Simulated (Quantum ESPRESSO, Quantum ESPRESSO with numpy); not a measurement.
# CdTe: Seebeck coefficient, 300 K against p-type doping, fitted and tested on a withheld row

System: CdTe, 1 Cd and 1 Te in the cell, space group F-43m. Cell as run: a = 4.593, b = 4.593, c = 4.593 Å, angles 60.0, 60.0, 60.0°, 2 atoms. From the study “CdTe: band edges, effective masses and transport”.

Method: DFT PBEsol, scalar-relativistic, plane waves, GBRV ultrasoft pseudopotentials (Quantum ESPRESSO 7.5). Settings shared by all rows: cutoff 40 Ry. The valence top is 3-fold degenerate, so holes have several branches whose masses depend on direction. Spin–orbit coupling, left out here, would split a branch off, which lowers the hole density of states and the p-type Seebeck coefficient. Semilocal functionals usually give gaps that are too small, and light masses that are too light along with them. Spin–orbit coupling is left out, which can shift and split bands of the heavier elements.

Mean of the diagonal.

Computed values, one withheld:

| p-type doping (cm⁻³) | Seebeck coefficient, 300 K (μV/K) |
| --- | --- |
| 1.000e17 | 762.3 |
| 1.000e18 | 564.0 |
| 3.000e18 | 469.6 |
| 1.000e19 | 366.7 |
| 3.000e19 | ? |
| 1.000e20 | 176.8 |
| 3.000e20 | 98.7 |
| 1.000e21 | 48.3 |

**Question.** Fit the rows given and predict the Seebeck coefficient, 300 K at p-type doping = 3.000e19 cm⁻³.

**Law.** For a non-degenerate semiconductor the Seebeck coefficient moves by (k/e) ln 10 = 198 μV/K for each decade of carriers, a straight line in log10 n. Only rows with |S| over 200 μV/K (a picked bound, near the onset of degeneracy) and past any maximum of |S| are used. In symbols, S = c0 + c1 log10 n, with Seebeck coefficient, 300 K in μV/K.

**Fit.** Least squares on 4 rows: the means are 18.1193 for log10 n and 540.65 for the value; the sums about the means are Sxx = 2.17065 and Sxy = -429.491. So c1 = Sxy/Sxx = -197.863 and c0 = 540.65 − c1 × 18.1193 = 4125.78.

| p-type doping (cm⁻³) | log10 n | computed | fit | computed − fit |
| --- | --- | --- | --- | --- |
| 1.000e17 | 17 | 762.3 | 762.11 | 0.19 |
| 1.000e18 | 18 | 564.0 | 564.25 | -0.25 |
| 3.000e18 | 18.477 | 469.6 | 469.87 | -0.27 |
| 1.000e19 | 19 | 366.7 | 366.38 | 0.32 |

The slope is -198 μV/K a decade, 100 % of the non-degenerate 198.

**Prediction.** At p-type doping = 3.000e19 cm⁻³, log10 n = 19.477, so the law predicts 272.00 μV/K. The computed value is 274.3 μV/K, 2.30 above the prediction (0.8 % of it). The row lies beyond the fitted rows, so this is an extrapolation. The miss is 8.9 times the rms residual of the fit, 0.26.

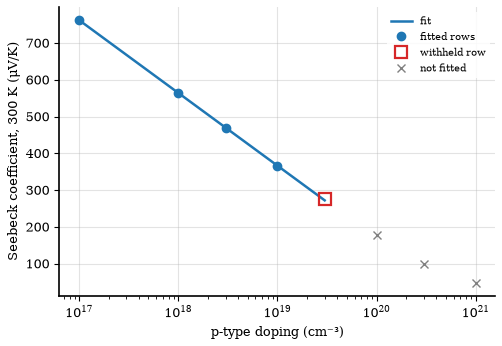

The rows, the fitted law and the withheld row.

Wall times in the study that this comes from, which may hold more runs than are used here (Quantum ESPRESSO's pw.x, PBEsol, CdTe, 2 atoms, cutoff 40 Ry), all on 4 MPI ranks of Arm Neoverse V1, shared host:

| run | k-mesh | dense mesh | runs | wall time |
| --- | --- | --- | --- | --- |
| SCF | 6×6×6 | – | 2 | 4 to 5.4 s each |
| cell relaxation | 6×6×6 | – | 1 | 19 s |
| states at fixed density | 18×18×18 | 18×18×18 | 1 | 36 s |
| bands at fixed density | – | – | 2 | 10 to 19 s each |

Each time is that of one step. Some steps read the files of earlier runs, which need not all be listed here.

[Hosts, paths, dates, database ids (printed as entryN), source tags and the programs' standing remarks are cut or masked in the printed files.]
